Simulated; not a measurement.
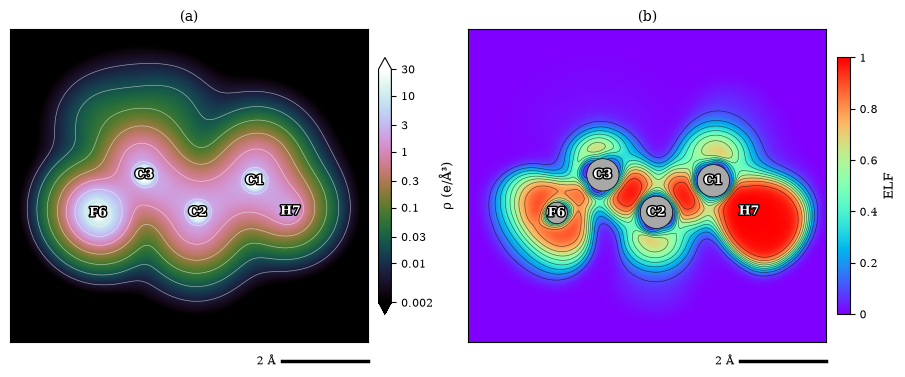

Figure. C₅H₁₁F. (a) electron density; (b) electron localisation function on the plane of atoms C1, C2 and C3. Grey discs cover the atomic cores in the ELF map.

Geometry: PBE0-D3(BJ)/def2-SVP.

Theory: isolated molecule in a Gaussian basis; Kohn-Sham density functional theory, functional PBE0.

```xyz
17

C    -0.5990    0.6199    0.3678
C     0.5381   -0.3652    0.1528
C     0.2605   -1.8089    0.5679
C    -0.8432   -2.4556   -0.2495
C     0.0230   -1.9581    2.0599
F     1.4342   -2.5114    0.2790
H    -0.3044    1.6276    0.0398
H    -0.8853    0.6943    1.4282
H    -1.4985    0.3426   -0.2031
H     0.8265   -0.3857   -0.9113
H     1.4340   -0.0375    0.7057
H    -0.9168   -3.5238    0.0015
H    -1.8179   -1.9876   -0.0508
H    -0.6247   -2.3679   -1.3240
H     0.8565   -1.5164    2.6258
H    -0.9103   -1.4666    2.3698
H    -0.0457   -3.0238    2.3223
```

Question: Describe what can be read from this map.

Answer:
- The section cuts through C, F and H sites.
- C–F (1.40 Å): ρ is about 2 e/Å³ halfway, with its minimum of 1.5 e/Å³ about 0.5 Å from C; the ELF peaks at about 0.85 between the atoms: a shared but strongly polarised pair.
- C–C (1.52 Å): the density is about 1.6 e/Å³ at the midpoint; the ELF peaks at about 0.95 between the atoms; a covalent bond.
- C–H (1.10 Å): the density is about 1.9 e/Å³ at the midpoint; the ELF climbs to about 1 towards the hydrogen, as it does in any bond to H; an ordinary covalent bond to hydrogen.
- The ELF also peaks beside F6, away from the bonds: lone-pair regions.

The run behind this (17 atoms in its input) took 8.4 s of wall time on 2 threads of Arm Neoverse V2. Command: `dft run input.yaml --threads 2 --pin off --max-ram 4350MiB --events-out events.jsonl --progress --plain --runs-dir runs`. The host was shared, and the program was a development build.
